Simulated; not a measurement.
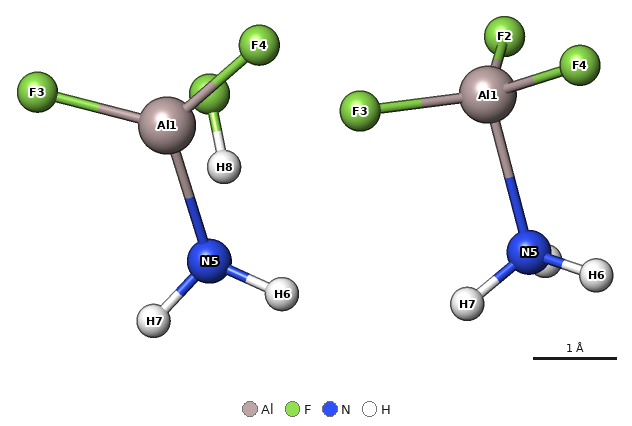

Two geometries of AlNH₃F₃, drawn at one scale. One is the start of a relaxation, the other its converged end. A ball-and-stick model, seen from a free direction.

All numbers below come from an electronic-structure code, RHF/6-31G*. Set-up: no spin polarisation; force threshold 0.03 eV/Å; at most 50 steps.

Q: Which one is relaxed?

A: The right one is the relaxed one. The run was meant to prepare an end point of a later path (reaction) calculation, from a guessed geometry; whether the relaxed structure still is that end point isn't judged here. Over 16 accepted moves (17 points after the start) the energy falls by 2.784 eV. Largest force component: 1.6 eV/Å at the start, 0.016 eV/Å at the end. The line search rejected the trial step at point 4 of the run, counted from 0. The atom that moves furthest after the best rigid fit is H8 (1.29 Å). By element the largest moves are H 1.29 Å, F 1.03 Å, Al 0.72 Å, N 0.37 Å. Near-neighbour distances that change, for instance: F2–H8 0.921 → 2.773 Å, N5–H8 2.255 → 1.006 Å, Al1–F2 2.879 → 1.646 Å, Al1–N5 1.863 → 2.028 Å. New bonds form, among them: Al1–F2 (2.88 → 1.65 Å), N5–H8 (2.25 → 1.01 Å). Bonds break, among them: F2–H8 (0.92 → 2.77 Å). Bond angles that change, for instance: F3–Al1–N5 120.0° → 100.7°, Al1–N5–H6 120.2° → 110.7°, F3–Al1–F4 120.2° → 116.6°. The run took 31 s on 1 thread of Arm Neoverse V1, on a shared host, peak memory 0.15 GiB.

Limits of the set-up: the start holds two separate molecules, 2.3 Å apart at their closest, whose relative position is a soft coordinate and is computed without a dispersion correction; Hartree-Fock leaves out electron correlation.
